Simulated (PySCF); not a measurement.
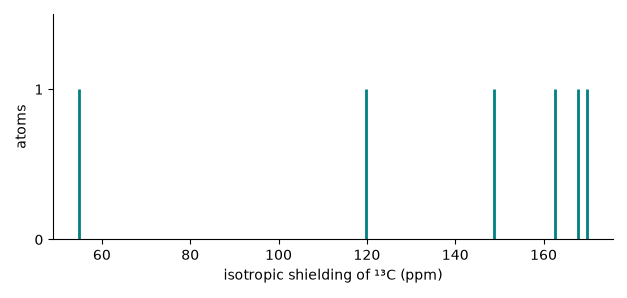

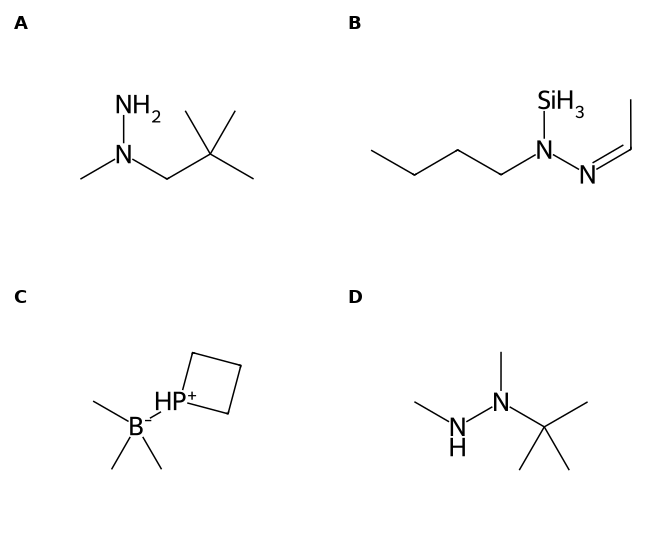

The sticks are computed shieldings of one of the molecules, for one fixed geometry (GFN2-xTB) with near-equal lines merged to their mean. Low shielding means a high chemical shift. Method: GIAO PBE0/pcSseg-1 NMR shielding, non-relativistic, gas phase (PySCF 2.14.0).

Question: Which molecule gives this pattern?

Answer: B, `C/C=N\N([SiH3])CCCC`. Its 6 C atoms give lines at 54.7, 119.7, 148.7, 162.7, 167.8, 169.9 ppm.

The geometry is semi-empirical. Around B, P, Si such bond lengths and angles can be off by a tenth of an ångström or more and by several degrees, and values that hang on the shape move with them.

Timing: 4 timed runs behind this (PBE0/pcSseg-1 NMR shielding; inputs of 24 to 25 atoms) took 91 s to 3.1 min of wall time each, on one thread (processor not recorded).
